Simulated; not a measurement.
# Molecular dynamics of SiH5BrO3 (part 1 of 4)

The run: molecular dynamics of SiH5BrO3. Method and program: RKS LDA/def2-SVP.

It belongs to a series of runs on one base structure; here: dynamics from the highest image of the converged band.

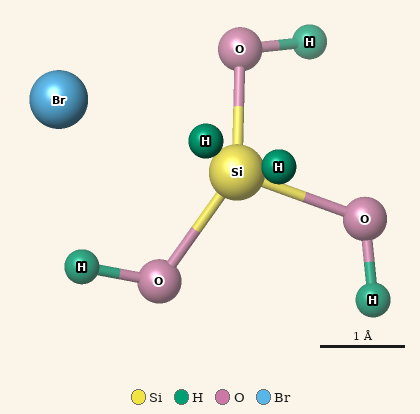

The starting structure (ball-and-stick view, seen at a tilt). Bond lengths as drawn: H–O 0.98 to 0.99 Å and O–Si 1.63 to 1.66 Å.

**The input**
```yaml
crystal:
  periodic: [false, false, false]
  atoms:
    - { symbol: Si, position_ang: [-0.174018, 0.015705, -0.07647] }
    - { symbol: H, position_ang: [1.234724, 0.96714, 0.197708] }
    - { symbol: O, position_ang: [0.156525, -1.44913, -0.728873] }
    - { symbol: O, position_ang: [-1.418985, 0.485943, 0.872822] }
    - { symbol: O, position_ang: [-0.396371, 0.967467, -1.415399] }
    - { symbol: H, position_ang: [1.297767, 0.397433, 0.93234] }
    - { symbol: Br, position_ang: [0.879256, -1.006562, 2.120321] }
    - { symbol: H, position_ang: [0.445023, -2.068661, -0.019016] }
    - { symbol: H, position_ang: [-2.013482, 1.070275, 0.357345] }
    - { symbol: H, position_ang: [-0.01034, 0.620489, -2.24088] }
basis:
  gaussian: { orbitals: def2-SVP }
hamiltonian:
  xc: lda
md:
  timestep: 0.5
  n_steps: 200
  ensemble: nve
  temperature: 300.0
  initial_velocities: maxwell_boltzmann
  seed: 10623
```

Hardware: 2 threads of Intel Xeon (Sapphire Rapids), 16 GiB of memory available, shared host.

Launch command:
```bash
dft run input.yaml --threads 2 --pin off --max-ram 3072MiB --backend cpu --events-out ev --progress --plain --runs-dir out
```

**Output**
```
Engine: dft, x86_64-unknown-linux-gnu
Functional definition: SPW92
  exchange = slater_x
  correlation = pw_c
1260 factors; their error is unknown
mean field evaluation 1: about -83947.8100 eV, gradient 8.7e1 eV
mean field evaluation 2: about -83893.6494 eV, gradient 1.9e2 eV
mean field evaluation 4: about -83960.3532 eV, gradient 1.2e1 eV
mean field evaluation 8: about -83960.6113 eV, gradient 2.4e-1 eV
mean field evaluation 16: about -83960.5152 eV, gradient 8.0e-4 eV
mean field -83960.51518840 eV, -3085.4920226924 hartree, gradient 6.8e-5 eV, S^2 0.000000; 0 other end points of the search recorded, 0 dependent functions left out
the calculation of the forces begins
reference -83960.51521861 eV, -3085.4920238027 hartree; 39, 39 occupied and 78, 78 virtual orbitals, 1260 factors
md step     0: t =     0.00 fs  T =   300.0 K  F+E_penalty+E_count = -83960.51518840 eV  E_kin = 0.310224 eV  conserved = -83960.20496440 eV  (27 SCF iters)
these checks for a lower state are left out or cut short: starts, cluster_reference, orbital_swaps, neighbouring_geometries, increment
1260 factors; their error is unknown
mean field -83960.50423191 eV, -3085.4916200488 hartree, gradient 1.3e-5 eV, S^2 0.000000; 0 other end points of the search recorded, 0 dependent functions left out
the calculation of the forces begins
reference -83960.50426213 eV, -3085.4916211593 hartree; 39, 39 occupied and 78, 78 virtual orbitals, 1260 factors
md step     1: t =     0.50 fs  T =   289.8 K  F+E_penalty+E_count = -83960.50423191 eV  E_kin = 0.299638 eV  conserved = -83960.20459406 eV  (29 SCF iters)
[... from here on the SCF iterations and repeated set-up lines of each step are left out, up to the last step ...]
md step     2: t =     1.00 fs  T =   263.5 K  F+E_penalty+E_count = -83960.47632487 eV  E_kin = 0.272497 eV  conserved = -83960.20382811 eV  (29 SCF iters)
md step     3: t =     1.50 fs  T =   232.2 K  F+E_penalty+E_count = -83960.44312883 eV  E_kin = 0.240112 eV  conserved = -83960.20301664 eV  (30 SCF iters)
md step     4: t =     2.00 fs  T =   207.6 K  F+E_penalty+E_count = -83960.41714871 eV  E_kin = 0.214651 eV  conserved = -83960.20249743 eV  (29 SCF iters)
md step     5: t =     2.50 fs  T =   197.3 K  F+E_penalty+E_count = -83960.40648758 eV  E_kin = 0.204044 eV  conserved = -83960.20244343 eV  (30 SCF iters)
md step     6: t =     3.00 fs  T =   202.4 K  F+E_penalty+E_count = -83960.41212048 eV  E_kin = 0.209326 eV  conserved = -83960.20279423 eV  (30 SCF iters)
md step     7: t =     3.50 fs  T =   217.9 K  F+E_penalty+E_count = -83960.42869061 eV  E_kin = 0.225344 eV  conserved = -83960.20334632 eV  (30 SCF iters)
md step     8: t =     4.00 fs  T =   235.6 K  F+E_penalty+E_count = -83960.44756254 eV  E_kin = 0.243659 eV  conserved = -83960.20390381 eV  (30 SCF iters)
md step     9: t =     4.50 fs  T =   247.2 K  F+E_penalty+E_count = -83960.45996451 eV  E_kin = 0.255629 eV  conserved = -83960.20433579 eV  (29 SCF iters)
md step    10: t =     5.00 fs  T =   246.4 K  F+E_penalty+E_count = -83960.45927779 eV  E_kin = 0.254752 eV  conserved = -83960.20452545 eV  (29 SCF iters)
md step    11: t =     5.50 fs  T =   230.8 K  F+E_penalty+E_count = -83960.44303440 eV  E_kin = 0.238705 eV  conserved = -83960.20432925 eV  (29 SCF iters)
md step    12: t =     6.00 fs  T =   204.4 K  F+E_penalty+E_count = -83960.41501302 eV  E_kin = 0.211337 eV  conserved = -83960.20367609 eV  (30 SCF iters)
md step    13: t =     6.50 fs  T =   177.1 K  F+E_penalty+E_count = -83960.38589362 eV  E_kin = 0.183114 eV  conserved = -83960.20277912 eV  (30 SCF iters)
md step    14: t =     7.00 fs  T =   161.9 K  F+E_penalty+E_count = -83960.36958791 eV  E_kin = 0.167403 eV  conserved = -83960.20218478 eV  (30 SCF iters)
md step    15: t =     7.50 fs  T =   166.9 K  F+E_penalty+E_count = -83960.37500761 eV  E_kin = 0.172622 eV  conserved = -83960.20238555 eV  (30 SCF iters)
md step    16: t =     8.00 fs  T =   189.2 K  F+E_penalty+E_count = -83960.39899518 eV  E_kin = 0.195690 eV  conserved = -83960.20330540 eV  (29 SCF iters)
md step    17: t =     8.50 fs  T =   215.9 K  F+E_penalty+E_count = -83960.42753678 eV  E_kin = 0.223216 eV  conserved = -83960.20432030 eV  (29 SCF iters)
md step    18: t =     9.00 fs  T =   232.2 K  F+E_penalty+E_count = -83960.44492154 eV  E_kin = 0.240112 eV  conserved = -83960.20480971 eV  (28 SCF iters)
md step    19: t =     9.50 fs  T =   230.7 K  F+E_penalty+E_count = -83960.44312864 eV  E_kin = 0.238551 eV  conserved = -83960.20457716 eV  (28 SCF iters)
md step    20: t =    10.00 fs  T =   214.0 K  F+E_penalty+E_count = -83960.42511482 eV  E_kin = 0.221265 eV  conserved = -83960.20384986 eV  (29 SCF iters)
md step    21: t =    10.50 fs  T =   192.0 K  F+E_penalty+E_count = -83960.40160260 eV  E_kin = 0.198545 eV  conserved = -83960.20305749 eV  (29 SCF iters)
md step    22: t =    11.00 fs  T =   176.0 K  F+E_penalty+E_count = -83960.38459907 eV  E_kin = 0.182021 eV  conserved = -83960.20257851 eV  (29 SCF iters)
md step    23: t =    11.50 fs  T =   173.1 K  F+E_penalty+E_count = -83960.38154892 eV  E_kin = 0.178991 eV  conserved = -83960.20255819 eV  (29 SCF iters)
md step    24: t =    12.00 fs  T =   183.8 K  F+E_penalty+E_count = -83960.39294991 eV  E_kin = 0.190062 eV  conserved = -83960.20288781 eV  (30 SCF iters)
md step    25: t =    12.50 fs  T =   203.5 K  F+E_penalty+E_count = -83960.41380637 eV  E_kin = 0.210456 eV  conserved = -83960.20334992 eV  (30 SCF iters)
md step    26: t =    13.00 fs  T =   225.4 K  F+E_penalty+E_count = -83960.43686311 eV  E_kin = 0.233082 eV  conserved = -83960.20378120 eV  (30 SCF iters)
md step    27: t =    13.50 fs  T =   242.9 K  F+E_penalty+E_count = -83960.45524115 eV  E_kin = 0.251130 eV  conserved = -83960.20411141 eV  (29 SCF iters)
md step    28: t =    14.00 fs  T =   250.9 K  F+E_penalty+E_count = -83960.46378656 eV  E_kin = 0.259495 eV  conserved = -83960.20429145 eV  (29 SCF iters)
md step    29: t =    14.50 fs  T =   247.4 K  F+E_penalty+E_count = -83960.46004353 eV  E_kin = 0.255821 eV  conserved = -83960.20422241 eV  (30 SCF iters)
md step    30: t =    15.00 fs  T =   234.0 K  F+E_penalty+E_count = -83960.44574406 eV  E_kin = 0.241941 eV  conserved = -83960.20380332 eV  (30 SCF iters)
md step    31: t =    15.50 fs  T =   217.5 K  F+E_penalty+E_count = -83960.42803521 eV  E_kin = 0.224928 eV  conserved = -83960.20310700 eV  (30 SCF iters)
md step    32: t =    16.00 fs  T =   208.3 K  F+E_penalty+E_count = -83960.41792544 eV  E_kin = 0.215410 eV  conserved = -83960.20251555 eV  (30 SCF iters)
md step    33: t =    16.50 fs  T =   214.6 K  F+E_penalty+E_count = -83960.42438314 eV  E_kin = 0.221871 eV  conserved = -83960.20251232 eV  (30 SCF iters)
md step    34: t =    17.00 fs  T =   236.1 K  F+E_penalty+E_count = -83960.44734090 eV  E_kin = 0.244137 eV  conserved = -83960.20320423 eV  (30 SCF iters)
md step    35: t =    17.50 fs  T =   263.2 K  F+E_penalty+E_count = -83960.47631096 eV  E_kin = 0.272174 eV  conserved = -83960.20413654 eV  (30 SCF iters)
md step    36: t =    18.00 fs  T =   282.7 K  F+E_penalty+E_count = -83960.49707070 eV  E_kin = 0.292386 eV  conserved = -83960.20468495 eV  (29 SCF iters)
md step    37: t =    18.50 fs  T =   286.6 K  F+E_penalty+E_count = -83960.50092662 eV  E_kin = 0.296371 eV  conserved = -83960.20455555 eV  (29 SCF iters)
md step    38: t =    19.00 fs  T =   276.0 K  F+E_penalty+E_count = -83960.48930566 eV  E_kin = 0.285386 eV  conserved = -83960.20391924 eV  (29 SCF iters)
md step    39: t =    19.50 fs  T =   259.4 K  F+E_penalty+E_count = -83960.47143032 eV  E_kin = 0.268227 eV  conserved = -83960.20320377 eV  (29 SCF iters)
md step    40: t =    20.00 fs  T =   246.8 K  F+E_penalty+E_count = -83960.45798460 eV  E_kin = 0.255201 eV  conserved = -83960.20278401 eV  (31 SCF iters)
md step    41: t =    20.50 fs  T =   244.3 K  F+E_penalty+E_count = -83960.45541928 eV  E_kin = 0.252650 eV  conserved = -83960.20276965 eV  (30 SCF iters)
md step    42: t =    21.00 fs  T =   252.5 K  F+E_penalty+E_count = -83960.46410406 eV  E_kin = 0.261085 eV  conserved = -83960.20301860 eV  (30 SCF iters)
md step    43: t =    21.50 fs  T =   267.8 K  F+E_penalty+E_count = -83960.48027455 eV  E_kin = 0.276960 eV  conserved = -83960.20331466 eV  (30 SCF iters)
md step    44: t =    22.00 fs  T =   286.0 K  F+E_penalty+E_count = -83960.49923901 eV  E_kin = 0.295707 eV  conserved = -83960.20353161 eV  (30 SCF iters)
md step    45: t =    22.50 fs  T =   303.4 K  F+E_penalty+E_count = -83960.51739936 eV  E_kin = 0.313733 eV  conserved = -83960.20366686 eV  (30 SCF iters)
md step    46: t =    23.00 fs  T =   317.9 K  F+E_penalty+E_count = -83960.53247194 eV  E_kin = 0.328699 eV  conserved = -83960.20377308 eV  (30 SCF iters)
md step    47: t =    23.50 fs  T =   327.8 K  F+E_penalty+E_count = -83960.54284692 eV  E_kin = 0.338981 eV  conserved = -83960.20386602 eV  (30 SCF iters)
md step    48: t =    24.00 fs  T =   332.2 K  F+E_penalty+E_count = -83960.54743237 eV  E_kin = 0.343559 eV  conserved = -83960.20387376 eV  (30 SCF iters)
md step    49: t =    24.50 fs  T =   331.7 K  F+E_penalty+E_count = -83960.54669208 eV  E_kin = 0.343010 eV  conserved = -83960.20368175 eV  (30 SCF iters)
md step    50: t =    25.00 fs  T =   329.6 K  F+E_penalty+E_count = -83960.54413466 eV  E_kin = 0.340847 eV  conserved = -83960.20328722 eV  (30 SCF iters)
md step    51: t =    25.50 fs  T =   331.8 K  F+E_penalty+E_count = -83960.54605535 eV  E_kin = 0.343132 eV  conserved = -83960.20292347 eV  (30 SCF iters)
md step    52: t =    26.00 fs  T =   343.3 K  F+E_penalty+E_count = -83960.55796156 eV  E_kin = 0.355035 eV  conserved = -83960.20292660 eV  (30 SCF iters)
md step    53: t =    26.50 fs  T =   364.0 K  F+E_penalty+E_count = -83960.57978505 eV  E_kin = 0.376410 eV  conserved = -83960.20337526 eV  (30 SCF iters)
md step    54: t =    27.00 fs  T =   387.7 K  F+E_penalty+E_count = -83960.60489259 eV  E_kin = 0.400953 eV  conserved = -83960.20393996 eV  (30 SCF iters)
md step    55: t =    27.50 fs  T =   406.8 K  F+E_penalty+E_count = -83960.62485660 eV  E_kin = 0.420663 eV  conserved = -83960.20419353 eV  (30 SCF iters)
md step    56: t =    28.00 fs  T =   417.4 K  F+E_penalty+E_count = -83960.63562515 eV  E_kin = 0.431606 eV  conserved = -83960.20401909 eV  (29 SCF iters)
md step    57: t =    28.50 fs  T =   421.3 K  F+E_penalty+E_count = -83960.63935572 eV  E_kin = 0.435702 eV  conserved = -83960.20365324 eV  (29 SCF iters)
md step    58: t =    29.00 fs  T =   423.3 K  F+E_penalty+E_count = -83960.64115346 eV  E_kin = 0.437757 eV  conserved = -83960.20339673 eV  (29 SCF iters)
md step    59: t =    29.50 fs  T =   426.8 K  F+E_penalty+E_count = -83960.64473413 eV  E_kin = 0.441387 eV  conserved = -83960.20334713 eV  (30 SCF iters)
md step    60: t =    30.00 fs  T =   432.7 K  F+E_penalty+E_count = -83960.65087747 eV  E_kin = 0.447486 eV  conserved = -83960.20339175 eV  (30 SCF iters)
md step    61: t =    30.50 fs  T =   440.5 K  F+E_penalty+E_count = -83960.65893588 eV  E_kin = 0.455555 eV  conserved = -83960.20338038 eV  (29 SCF iters)
md step    62: t =    31.00 fs  T =   450.4 K  F+E_penalty+E_count = -83960.66899319 eV  E_kin = 0.465722 eV  conserved = -83960.20327164 eV  (30 SCF iters)
md step    63: t =    31.50 fs  T =   463.6 K  F+E_penalty+E_count = -83960.68250298 eV  E_kin = 0.479349 eV  conserved = -83960.20315417 eV  (29 SCF iters)
md step    64: t =    32.00 fs  T =   481.4 K  F+E_penalty+E_count = -83960.70101403 eV  E_kin = 0.497841 eV  conserved = -83960.20317312 eV  (29 SCF iters)
md step    65: t =    32.50 fs  T =   503.5 K  F+E_penalty+E_count = -83960.72406124 eV  E_kin = 0.520641 eV  conserved = -83960.20341995 eV  (30 SCF iters)
md step    66: t =    33.00 fs  T =   526.1 K  F+E_penalty+E_count = -83960.74790292 eV  E_kin = 0.544069 eV  conserved = -83960.20383441 eV  (30 SCF iters)
md step    67: t =    33.50 fs  T =   543.8 K  F+E_penalty+E_count = -83960.76653667 eV  E_kin = 0.562350 eV  conserved = -83960.20418658 eV  (30 SCF iters)
md step    68: t =    34.00 fs  T =   552.2 K  F+E_penalty+E_count = -83960.77517334 eV  E_kin = 0.570980 eV  conserved = -83960.20419376 eV  (30 SCF iters)
md step    69: t =    34.50 fs  T =   551.7 K  F+E_penalty+E_count = -83960.77429787 eV  E_kin = 0.570536 eV  conserved = -83960.20376200 eV  (30 SCF iters)
md step    70: t =    35.00 fs  T =   548.9 K  F+E_penalty+E_count = -83960.77078773 eV  E_kin = 0.567624 eV  conserved = -83960.20316402 eV  (30 SCF iters)
md step    71: t =    35.50 fs  T =   552.1 K  F+E_penalty+E_count = -83960.77374045 eV  E_kin = 0.570865 eV  conserved = -83960.20287504 eV  (30 SCF iters)
md step    72: t =    36.00 fs  T =   565.2 K  F+E_penalty+E_count = -83960.78761171 eV  E_kin = 0.584506 eV  conserved = -83960.20310531 eV  (30 SCF iters)
md step    73: t =    36.50 fs  T =   585.6 K  F+E_penalty+E_count = -83960.80917421 eV  E_kin = 0.605581 eV  conserved = -83960.20359329 eV  (29 SCF iters)
md step    74: t =    37.00 fs  T =   606.5 K  F+E_penalty+E_count = -83960.83110736 eV  E_kin = 0.627157 eV  conserved = -83960.20395042 eV  (28 SCF iters)
md step    75: t =    37.50 fs  T =   622.3 K  F+E_penalty+E_count = -83960.84759857 eV  E_kin = 0.643550 eV  conserved = -83960.20404834 eV  (28 SCF iters)
md step    76: t =    38.00 fs  T =   631.0 K  F+E_penalty+E_count = -83960.85653973 eV  E_kin = 0.652554 eV  conserved = -83960.20398565 eV  (29 SCF iters)
md step    77: t =    38.50 fs  T =   633.0 K  F+E_penalty+E_count = -83960.85845249 eV  E_kin = 0.654606 eV  conserved = -83960.20384649 eV  (30 SCF iters)
md step    78: t =    39.00 fs  T =   630.2 K  F+E_penalty+E_count = -83960.85534688 eV  E_kin = 0.651728 eV  conserved = -83960.20361870 eV  (29 SCF iters)
md step    79: t =    39.50 fs  T =   626.1 K  F+E_penalty+E_count = -83960.85074398 eV  E_kin = 0.647446 eV  conserved = -83960.20329811 eV  (29 SCF iters)
md step    80: t =    40.00 fs  T =   625.3 K  F+E_penalty+E_count = -83960.84956261 eV  E_kin = 0.646584 eV  conserved = -83960.20297834 eV  (29 SCF iters)
md step    81: t =    40.50 fs  T =   632.3 K  F+E_penalty+E_count = -83960.85662721 eV  E_kin = 0.653801 eV  conserved = -83960.20282587 eV  (29 SCF iters)
md step    82: t =    41.00 fs  T =   649.1 K  F+E_penalty+E_count = -83960.87415793 eV  E_kin = 0.671182 eV  conserved = -83960.20297621 eV  (29 SCF iters)
md step    83: t =    41.50 fs  T =   673.4 K  F+E_penalty+E_count = -83960.89978756 eV  E_kin = 0.696353 eV  conserved = -83960.20343414 eV  (29 SCF iters)
md step    84: t =    42.00 fs  T =   698.8 K  F+E_penalty+E_count = -83960.92660403 eV  E_kin = 0.722569 eV  conserved = -83960.20403464 eV  (30 SCF iters)
md step    85: t =    42.50 fs  T =   716.9 K  F+E_penalty+E_count = -83960.94579519 eV  E_kin = 0.741318 eV  conserved = -83960.20447762 eV  (30 SCF iters)
md step    86: t =    43.00 fs  T =   722.2 K  F+E_penalty+E_count = -83960.95127874 eV  E_kin = 0.746827 eV  conserved = -83960.20445170 eV  (30 SCF iters)
md step    87: t =    43.50 fs  T =   716.0 K  F+E_penalty+E_count = -83960.94426370 eV  E_kin = 0.740397 eV  conserved = -83960.20386656 eV  (30 SCF iters)
md step    88: t =    44.00 fs  T =   707.1 K  F+E_penalty+E_count = -83960.93421664 eV  E_kin = 0.731153 eV  conserved = -83960.20306398 eV  (29 SCF iters)
md step    89: t =    44.50 fs  T =   706.7 K  F+E_penalty+E_count = -83960.93348739 eV  E_kin = 0.730830 eV  conserved = -83960.20265717 eV  (29 SCF iters)
md step    90: t =    45.00 fs  T =   720.8 K  F+E_penalty+E_count = -83960.94831352 eV  E_kin = 0.745359 eV  conserved = -83960.20295497 eV  (29 SCF iters)
md step    91: t =    45.50 fs  T =   745.3 K  F+E_penalty+E_count = -83960.97434331 eV  E_kin = 0.770702 eV  conserved = -83960.20364157 eV  (29 SCF iters)
md step    92: t =    46.00 fs  T =   770.6 K  F+E_penalty+E_count = -83961.00104563 eV  E_kin = 0.796872 eV  conserved = -83960.20417397 eV  (29 SCF iters)
md step    93: t =    46.50 fs  T =   788.5 K  F+E_penalty+E_count = -83961.01964005 eV  E_kin = 0.815329 eV  conserved = -83960.20431111 eV  (29 SCF iters)
md step    94: t =    47.00 fs  T =   795.8 K  F+E_penalty+E_count = -83961.02710525 eV  E_kin = 0.822966 eV  conserved = -83960.20413909 eV  (29 SCF iters)
md step    95: t =    47.50 fs  T =   794.5 K  F+E_penalty+E_count = -83961.02539086 eV  E_kin = 0.821581 eV  conserved = -83960.20380963 eV  (29 SCF iters)
md step    96: t =    48.00 fs  T =   788.9 K  F+E_penalty+E_count = -83961.01924391 eV  E_kin = 0.815823 eV  conserved = -83960.20342129 eV  (29 SCF iters)
md step    97: t =    48.50 fs  T =   784.7 K  F+E_penalty+E_count = -83961.01452996 eV  E_kin = 0.811463 eV  conserved = -83960.20306676 eV  (29 SCF iters)
md step    98: t =    49.00 fs  T =   786.9 K  F+E_penalty+E_count = -83961.01663232 eV  E_kin = 0.813767 eV  conserved = -83960.20286504 eV  (28 SCF iters)
md step    99: t =    49.50 fs  T =   798.5 K  F+E_penalty+E_count = -83961.02858166 eV  E_kin = 0.825671 eV  conserved = -83960.20291046 eV  (29 SCF iters)
md step   100: t =    50.00 fs  T =   818.5 K  F+E_penalty+E_count = -83961.04961705 eV  E_kin = 0.846400 eV  conserved = -83960.20321755 eV  (29 SCF iters)
md step   101: t =    50.50 fs  T =   842.6 K  F+E_penalty+E_count = -83961.07501011 eV  E_kin = 0.871306 eV  conserved = -83960.20370458 eV  (29 SCF iters)
md step   102: t =    51.00 fs  T =   863.8 K  F+E_penalty+E_count = -83961.09743666 eV  E_kin = 0.893240 eV  conserved = -83960.20419628 eV  (29 SCF iters)
md step   103: t =    51.50 fs  T =   875.5 K  F+E_penalty+E_count = -83961.10982463 eV  E_kin = 0.905384 eV  conserved = -83960.20444048 eV  (29 SCF iters)
md step   104: t =    52.00 fs  T =   875.2 K  F+E_penalty+E_count = -83961.10924157 eV  E_kin = 0.905032 eV  conserved = -83960.20420938 eV  (29 SCF iters)
md step   105: t =    52.50 fs  T =   867.0 K  F+E_penalty+E_count = -83961.10008137 eV  E_kin = 0.896551 eV  conserved = -83960.20353085 eV  (29 SCF iters)
md step   106: t =    53.00 fs  T =   861.0 K  F+E_penalty+E_count = -83961.09319494 eV  E_kin = 0.890349 eV  conserved = -83960.20284591 eV  (29 SCF iters)
```

Timing: the LDA/def2-SVP dynamics run behind this (10 atoms in its input) took 2.9 min of wall time on 2 threads of Intel Xeon Platinum 8488C (Sapphire Rapids). The machine was shared, so the time is rough. The program was a development build.
